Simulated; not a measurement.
```xyz
12

C     0.0433   -1.6447    1.0588
C     0.2449   -0.5537    0.0256
O     1.6048    0.0170    0.2784
C     1.9793    1.0144   -0.5596
N     1.2926    1.4952   -1.5183
F     3.2695    1.4277   -0.1811
H     0.8085   -2.4307    0.9561
H    -0.9497   -2.1057    0.9219
H     0.0985   -1.2352    2.0802
H     0.2245   -0.9245   -1.0126
H    -0.4847    0.2688    0.1096
H     1.7379    2.2524   -2.0519
```

Computed with RKS PBE-D4/6-31G.

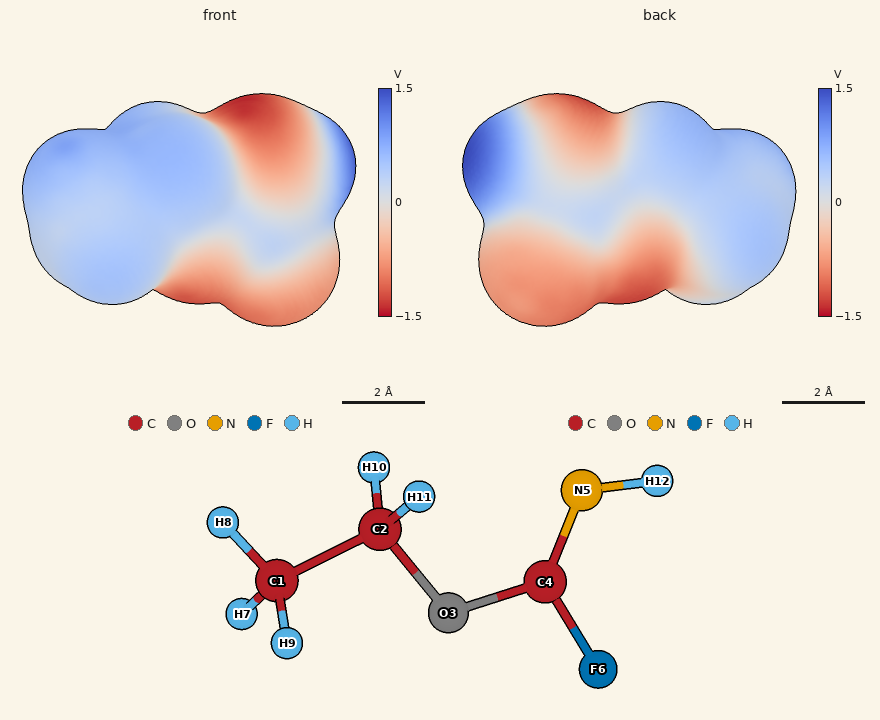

C$_{3}$H$_{6}$FNO (SMILES CCOC(=N)F). The electrostatic potential painted on the density surface at 0.001 e/bohr³, seen from the front and from behind; the colour scale runs from red (negative) to blue (positive). The bare structure is drawn below in the same view.

Where is the surface potential most negative and most positive?

The most negative region (about −1.4 V) lies over N5, the most positive (about +1.4 V) over H12. N5 is a likely acceptor of a hydrogen bond.

The PBE-D4/6-31G relaxation behind this (12 atoms in its input) needed 33 s on one thread of Arm Neoverse V1. Launch command: `dft run input.yaml --threads 1 --pin off --max-ram 2048MiB --backend cpu --events-out ev --progress --plain --runs-dir out`. The host was shared, so the time is rough. The program was a development build.
